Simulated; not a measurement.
# Scatterers in a Se chain started as a zigzag, part 2 of 5

Aim: how strongly do single defects scatter electrons in this chain?

DFT LDA, plane waves, PAW; relaxation of a chain's period (the session's first sound run).

So far. Step 2 (Relaxation of atoms and period): The cell's length comes to 4.072 Å with no moment.

## Step 3: Bands of the perfect wire

This step: DFT LDA, plane waves, PAW; channels and complex bands of a perfect chain.

At the relaxed period the Bloch states of the perfect chain are found at each energy: those that move forward count the open channels, and those that decay describe how a disturbance dies away inside the wire itself. An energy step of 0.035 eV is under the 0.039 eV that the program asks for its thermal average at 300 K.

input.yaml reads:

```yaml
crystal:
  lattice:
    - [9.0, 0.0, 0.0]
    - [0.0, 7.5, 0.0]
    - [0.0, 0.0, 4.0723116973]
  atoms:
    - { symbol: Se, position: [0.435294992, 0.5, 0.0] }
    - { symbol: Se, position: [0.564705008, 0.5, 0.5] }
kpoints:
  mp_grid: { grid: [1, 1, 20] }
scf:
  occupations: { method: fermi_dirac, width: 0.05 }
hamiltonian:
  xc: lda
output:
  transmission:
    e_range: [-2, 2]
    de: 0.035
    kmesh: [1, 1]
    reduced_basis: true
    leads: [[0, 0]]
```

Started as:

```console
$ dft run input.yaml --threads 4 --pin off --max-ram 8192MiB --backend cpu --events-out ev --progress --plain --runs-dir out
```

Numbers of over 12 decimals in the logs are rounded to 6 here.

The program printed:

```text
[...]
Crystal: 2 atoms, lattice volume = 274.881 Å³
Basis set: ecut = 420 eV, 5387 PW (Γ)
Bands: 20, of which v1, the nominal top of the filled ones, is band 16 counted from 1 (15 counted from 0)
Symmetry: 8 space group operations
[...]
k-points: 11 of 20
[...]
SCF iter   1: F=—  HF=-10765.416034 eV  |F-HF|=—  |Δ(HF+E_count)|=         —  Δρ=2.32e-3  dr2=9.88e-3  ethr=1.77e-3  ⟨swp⟩=7.1  Hψ=1133  notcnv=0
[...]
SCF iter   6: F=-10765.417649 eV  HF=-10765.417649 eV  |F-HF|=2.82e-8  |Δ(HF+E_count)|=   1.57e-7  Δρ=1.88e-6  dr2=1.11e-8  ethr=3.13e-10  ⟨swp⟩=5.8  Hψ=717  notcnv=0
SCF 1 converged in 6 iterations: F = -10765.417649 eV  dr2 = 1.11e-8
[...]
transmission: 6 of 36 steps passed
transmission: 12 of 36 steps passed
[...]
transmission: 36 of 36 steps passed
SCF converged after 6 iterations
Free energy (F): -10765.417649 eV
[...]
Internal energy: -10765.411182 eV  (E = F + TS)
E sigma→0 (E₀):  -10765.414416 eV
Entropy (-TS):   -0.006467 eV (-3.234 meV/atom)
Fermi energy:    -2.911336 eV
[...]
--- Band table (eV; the first three rows and the last of 11) ---
  k-point 0: bands = [... 12 lower, -8.4168, -6.4006, -4.6224, -4.2163, -2.2887, 0.1118, 1.1122, 2.5265]
  k-point 1: bands = [... 12 lower, -8.4075, -6.3818, -4.5113, -4.2553, -2.3213, 0.0703, 1.1694, 2.5620]
  k-point 2: bands = [... 12 lower, -8.3754, -6.3256, -4.3711, -4.1928, -2.4182, -0.0176, 1.3107, 2.6642]
  k-point 10: bands = [... 12 lower, -6.8249, -6.8249, -4.6580, -4.6580, 0.3827, 0.3827, 3.0951, 3.0951]
--- Transmission ---
  basis      : 595 plane waves across, 6 finite elements along
  points     : 1, standing for a mesh of 1 x 1
  filling    : by the input's occupations and mesh, since the crystals that have channels conduct as metals do. If one of these is a semiconductor, that mesh has misplaced its level
  energies   : 115 from -2.000000 to 1.990000 eV about the Fermi level, 0.035000 eV apart; the leads are filled to 0.000000 eV, and channels, transmission and decay are at -0.005000 eV
  crystal 0  : Se2, at the sites [0, 0], period 4.0723 Å: whole cells are its period
    offset         : up to 0.0000 Å between an atom of the period and one for which it stands
    filled         : 40.8 meV under the level at which it is neutral
    channels       : 2.000000e0 a spin
    conductance    : 2.2957e14 S/m² at 300 K; may be off by some 0.0 % by where its bands' edges are placed, 0.0 % from the distance to neutral
```

Wall time 14 s (4 threads of AMD EPYC 7B13 (Zen 3), shared host); peak memory 0.66 GiB; 47 s of CPU time.

Numbers from this step:

- channels at the energy nearest the Fermi level, one spin: 2
- conductance of the lead as this run defines it: 2.000 G₀
- band gap: 0 eV

The open channels of the lead, one spin by energy, zero at the Fermi level:

```tsv
energy (eV)	open channels of the lead, one spin
-2.000	2
-1.510	3
-0.985	2
-0.495	2
-0.005	2
0.485	2
1.010	1
1.500	1
```

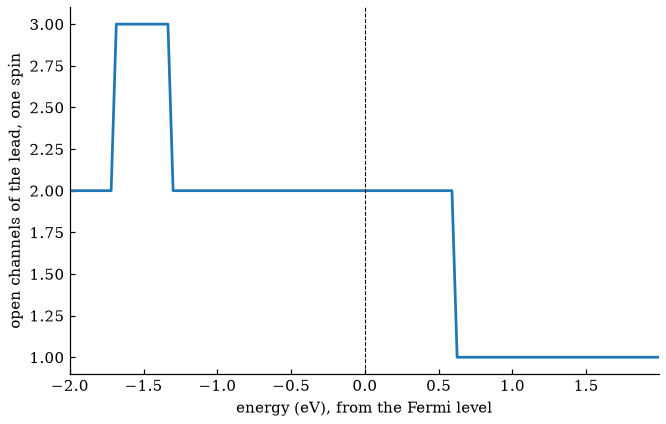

Open channels of the lead, one spin, plotted against energy.

The slowest values at each energy, most degenerate partners merged, listed up to 1.5 1/Å. Table of Im kz of the slowest decaying states by energy, zero at the Fermi level:

```tsv
energy (eV)	decay 1 (Å⁻¹)	decay 2 (Å⁻¹)	decay 3 (Å⁻¹)	decay 4 (Å⁻¹)
-2.0000	0.122	0.990	1.33	1.33
-1.7550	0.048	0.955	1.30	1.30
-1.5100	0.917	1.27	1.28	1.39
-1.2650	0.0780	0.876	1.25	1.25
-0.9850	0.220	0.826	1.21	1.22
-0.7400	0.293	0.777	1.18	1.20
-0.4950	0.356	0.721	1.15	1.17
-0.2500	0.425	0.648	1.12	1.14
-0.0050	0.531	1.09	1.11	1.25
0.2400	0.521	1.06	1.08	1.22
0.4850	0.508	1.02	1.05	1.19
0.7650	0.161	0.489	0.979	1.01
1.0100	0.265	0.470	0.939	0.982
1.2550	0.339	0.447	0.894	0.948
1.5000	0.405	0.420	0.843	0.913
1.7450	0.387	0.471	0.782	0.877
```

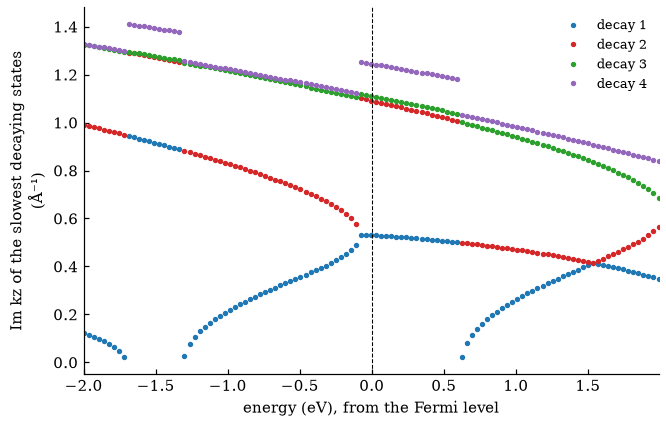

Im kz of the slowest decaying states against energy.

By hand: the program gives 2.2957 × 10^14 S/m² over the cell's cross-section of 67.50 Å² = 6.750 × 10^-19 m², so one cell conducts 1.550 × 10^-4 S. Divided by G0 = 2e²/h = 7.748 × 10^-5 S this is 2.00 G0, a resistance of 6.45 kΩ.

At the computed energy nearest the Fermi level there are 2 channels a spin, and the thermal average gives 2.00 G₀.

## Step 4: Relaxing the junction, 16 atoms, spin collinear, defect one Se replaced by V

This step: DFT LDA, plane waves, PAW; relaxation of a junction in a chain, ends held.

System of this step: Se chain started as a zigzag, one Se replaced by V. The cell holds 16 atoms: 15 Se and 1 V. Cell: a = 9.000 Å, b = 7.500 Å, c = 32.578 Å, α = 90.0°, β = 90.0°, γ = 90.0°. Regions: held atoms, 12 atoms (12 Se); free atoms, 4 atoms (3 Se and 1 V). Vacuum lies along a and b. The structure's axis is c.

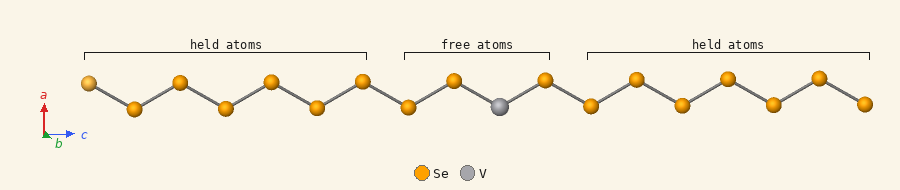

The cell of this step (selenium orange, vanadium grey). Some periodic images of atoms are drawn too.

4 atoms at the defect are free to relax, while 12 stay where the perfect chain has them, so that the ends still repeat as a lead.

input.yaml reads:

```yaml
crystal:
  lattice:
    - [9.0, 0.0, 0.0]
    - [0.0, 7.5, 0.0]
    - [0.0, 0.0, 32.5784935786]
  atoms:
    - { symbol: Se, position: [0.435294992, 0.5, 0.0] }
    - { symbol: Se, position: [0.564705008, 0.5, 0.0625] }
    - { symbol: Se, position: [0.435294992, 0.5, 0.125] }
    - { symbol: Se, position: [0.564705008, 0.5, 0.1875] }
    - { symbol: Se, position: [0.435294992, 0.5, 0.25] }
    - { symbol: Se, position: [0.564705008, 0.5, 0.3125] }
    - { symbol: Se, position: [0.435294992, 0.5, 0.375] }
    - { symbol: Se, position: [0.564705008, 0.5, 0.4375] }
    - { symbol: V, position: [0.435294992, 0.5, 0.5], spin: 3.0 }
    - { symbol: Se, position: [0.564705008, 0.5, 0.5625] }
    - { symbol: Se, position: [0.435294992, 0.5, 0.625] }
    - { symbol: Se, position: [0.564705008, 0.5, 0.6875] }
    - { symbol: Se, position: [0.435294992, 0.5, 0.75] }
    - { symbol: Se, position: [0.564705008, 0.5, 0.8125] }
    - { symbol: Se, position: [0.435294992, 0.5, 0.875] }
    - { symbol: Se, position: [0.564705008, 0.5, 0.9375] }
magnetization:
  spin_polarized: true
kpoints:
  mp_grid: { grid: [1, 1, 2] }
scf:
  occupations: { method: fermi_dirac, width: 0.05 }
hamiltonian:
  xc: lda
relax:
  constraints: [{ sites: [0, 1, 2, 3, 4, 5, 10, 11, 12, 13, 14, 15] }]
  f_tol: 0.03
  max_steps: 40
```

The program printed:

```text
Warning: crystal.symmetry: narrowed to the stabiliser of the relax constraints — unitary ops 4 → 2; lowered at sites 6, 10 (the operations that carried what is held of a site onto what its image site leaves free; the constrained walk keeps no symmetry that its constraints do not admit)
[...]
Crystal: 16 atoms, lattice volume = 2199.048 Å³
Basis set: ecut = 420 eV, 43027 PW (Γ)
Bands: 154, of which v1, the nominal top of the filled ones, is band 127 counted from 1 (126 counted from 0)
Symmetry: 2 space group operations
k-points: 2
[...]
Starting moments: Σ|m| = 3 μB on 1 of 16 sites
[...]
SCF iter  12: F=-83598.540733 eV  HF=-83598.540733 eV  |F-HF|=1.11e-9  |Δ(HF+E_count)|=   2.14e-9  Δρ=1.33e-7 (↑1.33e-7 ↓4.22e-8)  dr2=1.37e-9  dr2_m=7.29e-11  M=3.030 μB ∫|m|=4.414 μB  ethr=3.08e-11  ⟨swp⟩=1.0  Hψ=1248  notcnv=0
SCF 1 converged in 12 iterations: F = -83598.540733 eV  dr2 = 1.37e-9
[...]
relax step   1: F+E_penalty+E_count = -83598.54073340 eV  Δ(F+E_penalty+E_count) = +0.000e0 eV  max|allowed force component| = 8.811e-1 eV/Å  Δτ_max = 0.0000 Å  (12 SCF iters, dr2 threshold 2.25e-5 eV, accepted)
[...]
SCF iter   1: F=—  HF=-83598.664483 eV  |F-HF|=—  |Δ(HF+E_count)|=         —  Δρ=2.04e-3 (↑2.04e-3 ↓1.71e-3)  dr2=1.83e-1  dr2_m=4.68e-2  M=2.946 μB ∫|m|=4.222 μB  β_m=0.30  ethr=5.75e-5  ⟨swp⟩=1.2  Hψ=1839  notcnv=0  defer=55
eigensolver tolerance schedule calibrated: the retry pair's looser diagonalisation under-reported the residual by θ = 0.21 (0.12/decade); ethr = c·dr2/N_el runs at the constant in force after the calibration composes with the one it found (an armed cap, an earlier calibration), c = 7.1e-2
[...]
SCF iter   2: F=—  HF=-83598.643413 eV  |F-HF|=—  |Δ(HF+E_count)|=   2.11e-2  Δρ=1.30e-3 (↑1.30e-3 ↓1.06e-3)  dr2=6.22e-2  dr2_m=1.92e-2  M=2.962 μB ∫|m|=4.249 μB  β_m=0.50  ethr=5.16e-5  ⟨swp⟩=2.0  Hψ=678  notcnv=0  defer=55
[...]
SCF iter   6: F=-83598.640437 eV  HF=-83598.640440 eV  |F-HF|=2.33e-6  |Δ(HF+E_count)|=   5.10e-6  Δρ=7.63e-6 (↑7.63e-6 ↓5.24e-6)  dr2=3.25e-6  dr2_m=6.60e-7  M=2.986 μB ∫|m|=4.293 μB  ethr=2.29e-9  ⟨swp⟩=1.5  Hψ=1703  notcnv=0
SCF 2 converged in 6 iterations: F = -83598.640437 eV  dr2 = 3.25e-6
[...]
relax step   2: F+E_penalty+E_count = -83598.64043747 eV  Δ(F+E_penalty+E_count) = -9.970e-2 eV  max|allowed force component| = 4.157e-1 eV/Å  Δτ_max = 0.1672 Å  (6 SCF iters, dr2 threshold 4.85e-5 eV, accepted)
SCF iter   1: F=—  HF=-83598.714297 eV  |F-HF|=—  |Δ(HF+E_count)|=         —  Δρ=2.13e-3 (↑2.13e-3 ↓1.68e-3)  dr2=1.80e-1  dr2_m=4.71e-2  M=2.913 μB ∫|m|=4.060 μB  β_m=0.30  ethr=9.71e-4  ⟨swp⟩=4.0  Hψ=1191  notcnv=0  defer=40
[...]
SCF iter   7: F=-83598.675177 eV  HF=-83598.675179 eV  |F-HF|=1.69e-6  |Δ(HF+E_count)|=   4.87e-7  Δρ=2.92e-6 (↑2.92e-6 ↓1.73e-6)  dr2=1.82e-6  dr2_m=4.80e-8  M=2.966 μB ∫|m|=4.137 μB  ethr=1.05e-9  ⟨swp⟩=1.0  Hψ=1759  notcnv=0
SCF 3 converged in 7 iterations: F = -83598.675177 eV  dr2 = 1.82e-6
relax step   3: F+E_penalty+E_count = -83598.67517689 eV  Δ(F+E_penalty+E_count) = -3.474e-2 eV  max|allowed force component| = 1.795e-1 eV/Å  Δτ_max = 0.1906 Å  (7 SCF iters, dr2 threshold 1.08e-5 eV, accepted)
[...]
relax step   4: F+E_penalty+E_count = -83598.67807768 eV  Δ(F+E_penalty+E_count) = -2.901e-3 eV  max|allowed force component| = 1.309e-1 eV/Å  Δτ_max = 0.1145 Å  (7 SCF iters, dr2 threshold 6.01e-6 eV, accepted)
[...]
relax step   5: F+E_penalty+E_count = -83598.68044722 eV  Δ(F+E_penalty+E_count) = -2.370e-3 eV  max|allowed force component| = 1.904e-2 eV/Å  Δτ_max = 0.0441 Å  (6 SCF iters, dr2 threshold 3.19e-6 eV, accepted)
[...]
SCF iter   4: F=-83598.680447 eV  HF=-83598.680447 eV  |F-HF|=6.55e-10  |Δ(HF+E_count)|=   2.02e-8  Δρ=1.04e-7 (↑9.81e-8 ↓1.04e-7)  dr2=8.63e-10  dr2_m=1.17e-10  M=2.955 μB ∫|m|=4.135 μB  ethr=2.71e-11  ⟨swp⟩=2.0  Hψ=1637  notcnv=0
SCF 6 converged in 4 iterations: F = -83598.680447 eV  dr2 = 8.63e-10
relax step   6: F+E_penalty+E_count = -83598.68044733 eV  Δ(F+E_penalty+E_count) = -1.102e-7 eV  max|allowed force component| = 1.910e-2 eV/Å  Δτ_max = 0.0000 Å  (4 SCF iters, accepted)
SCF converged after 4 iterations
Magnetization: 2.9554 μB (127.9777 up, 125.0223 down)
Absolute magnetization: 4.1030 μB (∫|ρ↑−ρ↓|, with the PAW one-centre terms)
[...]
Per-site moments (μB) at R_I (Å): [(0.031574, 0.967612), (0.018936, 0.967612), (-0.010113, 0.967612), (-0.00951969, 0.967612), (0.021311, 0.967612), (0.054587, 0.967612), (0.044946, 0.989485), (-0.098592, 0.937374), (1.933998, 0.936292), (-0.092586, 0.936292), (0.058521, 0.967612), (0.049661, 0.967612), (0.027569, 0.967612), (-0.00600807, 0.967612), (-0.012820, 0.967612), (0.013474, 0.967612)]
Free energy (F): -83598.680447 eV
[...]
Internal energy: -83598.609499 eV  (E = F + TS)
E sigma→0 (E₀):  -83598.644973 eV
Entropy (-TS):   -0.070948 eV (-4.434 meV/atom)
Fermi energy:    -2.858502 eV
[...]
--- Forces (eV/Å), atoms counted from 1 ---
  atom   1  Se    -0.00215450     0.00000000    -0.00824395
  atom   2  Se     0.05903199     0.00000000    -0.00988621
  atom   3  Se    -0.18865174     0.00000000     0.02568449
  atom   4  Se     0.14082690     0.00000000     0.11634052
  atom   5  Se    -0.05978018     0.00000000    -0.01317204
  atom   6  Se     0.01586790     0.00000000     0.34145270
  atom   7  Se    -0.00365887     0.00000000     0.01087206
  atom   8  Se     0.00315756     0.00000000    -0.01473786
  atom   9  V      0.00519005     0.00000000     0.01909625
  atom  10  Se     0.00111952     0.00000000    -0.01427070
  atom  11  Se     0.08740511     0.00000000    -0.19274838
  atom  12  Se    -0.03935198     0.00000000    -0.32680856
  atom  13  Se     0.01103541     0.00000000     0.10632376
  atom  14  Se     0.04811469     0.00000000    -0.04780979
  atom  15  Se    -0.17395718     0.00000000     0.00684467
  atom  16  Se     0.09580899     0.00000000     0.00106129
  max |Σ_I F_I| component: 3.67e-6 eV/Å
--- Relaxed structure (6 steps of the walk, 6 accepted, 0 SCFs on fresh bases) ---
  F+E_penalty+E_count = -83598.68044733 eV   max|allowed force component| = 1.910e-2 eV/Å
  atoms:
    - { symbol: Se, position: [0.435295, 0.5, 0.0] }
    - { symbol: Se, position: [0.564705008, 0.5, 0.0625] }
    - { symbol: Se, position: [0.435295, 0.5, 0.125] }
    - { symbol: Se, position: [0.564705008, 0.5, 0.1875] }
    - { symbol: Se, position: [0.435295, 0.5, 0.25] }
    - { symbol: Se, position: [0.564705008, 0.5, 0.3125] }
    - { symbol: Se, position: [0.461789, 0.5, 0.380419] }
    - { symbol: Se, position: [0.602055, 0.5, 0.444599] }
    - { symbol: V, position: [0.445360, 0.5, 0.499293] }
    - { symbol: Se, position: [0.573364, 0.5, 0.559324] }
    - { symbol: Se, position: [0.435295, 0.5, 0.625] }
    - { symbol: Se, position: [0.564705008, 0.5, 0.6875] }
    - { symbol: Se, position: [0.435295, 0.5, 0.75] }
    - { symbol: Se, position: [0.564705008, 0.5, 0.8125] }
    - { symbol: Se, position: [0.435295, 0.5, 0.875000] }
    - { symbol: Se, position: [0.564705008, 0.5, 0.9375] }
```

The job ended after 1.7 min (4 threads; peak memory 5.1 GiB).

Relaxation path:

```tsv
step	energy less that of the first step (eV)	largest force component (eV/Å)
1	0.0000	0.8811
2	-0.0997	0.4157
3	-0.1344	0.1795
4	-0.1373	0.1309
5	-0.1397	0.0190
6	-0.1397	0.0191
```

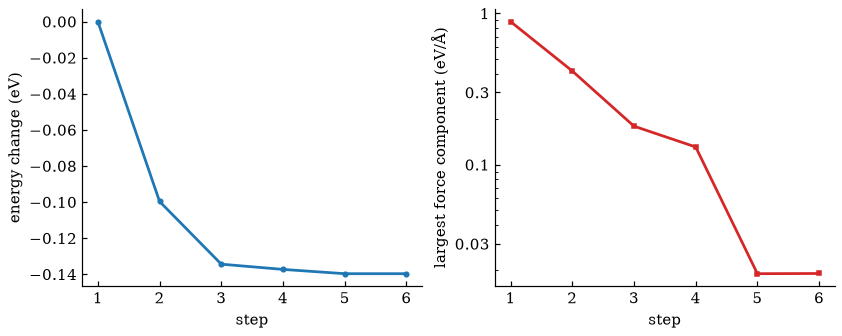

Energy and largest force along the relaxation.

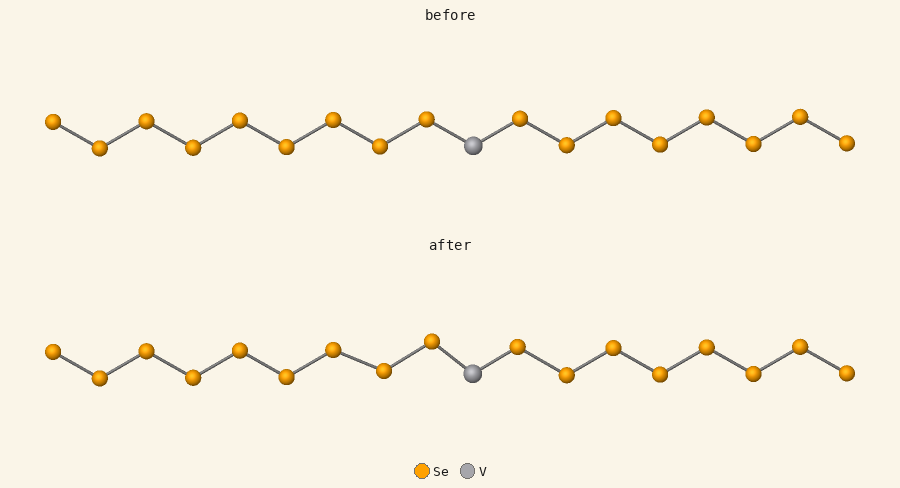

Before and after, at one scale.

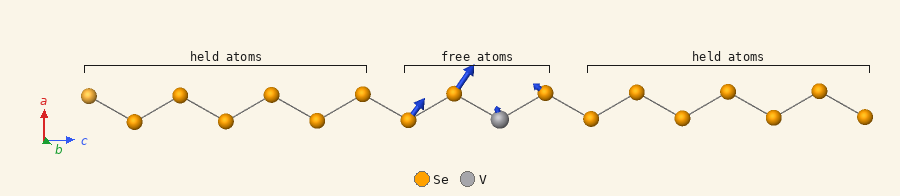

Displacements in the relaxation, exaggerated; the longest in the cell stands for 0.41 Å. Some periodic images of atoms are drawn too.

The atoms that moved most (Å):

```tsv
atom	dx	dy	dz	length
Se8	0.336	0.000	0.231	0.408
Se7	0.238	0.000	0.177	0.297
Se10	0.078	0.000	-0.103	0.130
V9	0.091	0.000	-0.023	0.093
```

The relaxed structure:

```cif
data_structure
_symmetry_space_group_name_H-M 'P 1'
_symmetry_Int_Tables_number 1
_cell_length_a 9.0000
_cell_length_b 7.5000
_cell_length_c 32.5785
_cell_angle_alpha 90.000
_cell_angle_beta 90.000
_cell_angle_gamma 90.000
_cell_volume 2199.05
loop_
_atom_site_label
_atom_site_type_symbol
_atom_site_fract_x
_atom_site_fract_y
_atom_site_fract_z
_atom_site_occupancy
Se1 Se 0.43529 0.50000 0.00000 1
Se2 Se 0.56471 0.50000 0.06250 1
Se3 Se 0.43529 0.50000 0.12500 1
Se4 Se 0.56471 0.50000 0.18750 1
Se5 Se 0.43529 0.50000 0.25000 1
Se6 Se 0.56471 0.50000 0.31250 1
Se7 Se 0.46179 0.50000 0.38042 1
Se8 Se 0.60206 0.50000 0.44460 1
V9 V 0.44536 0.50000 0.49929 1
Se10 Se 0.57336 0.50000 0.55932 1
Se11 Se 0.43529 0.50000 0.62500 1
Se12 Se 0.56471 0.50000 0.68750 1
Se13 Se 0.43529 0.50000 0.75000 1
Se14 Se 0.56471 0.50000 0.81250 1
Se15 Se 0.43529 0.50000 0.87500 1
Se16 Se 0.56471 0.50000 0.93750 1
```

Numbers from this step:

```
energy at zero smearing : -83598.6450 eV
total moment            : 2.955 μB
absolute moment         : 4.103 μB
```

Site moment by atom:

```tsv
atom	site moment (μB)
Se1	0.03
Se2	0.02
Se3	-0.01
Se4	-0.01
Se5	0.02
Se6	0.05
Se7	0.04
Se8	-0.10
V9	1.93
Se10	-0.09
Se11	0.06
Se12	0.05
Se13	0.03
Se14	-0.01
Se15	-0.01
Se16	0.01
```

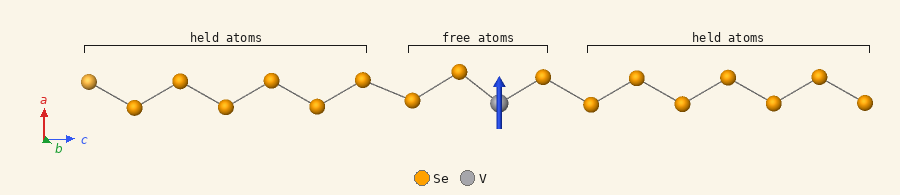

Site moment as arrows, the longest 1.93 μB. Up and down stand for the sign. Arrows give size and sign along the axis of quantisation, drawn up and down the page. Some periodic images of atoms are drawn too.

The largest force component on a free atom ends at 0.019 eV/Å, under the limit of 0.03. V ends nearest to Se at 2.27 Å and Se at 2.27 Å; its sphere holds +1.93 μB.

(Part 2 of 5 ends here.)

[Logs are printed without paths, hosts, clocks, repeated set-up lines and the standing remarks that a program may print on its own settings, such as how far it seeks lower states.]

[Hosts, paths, dates, database ids (printed as entryN), source tags and the programs' standing remarks are cut or masked in the printed files.]
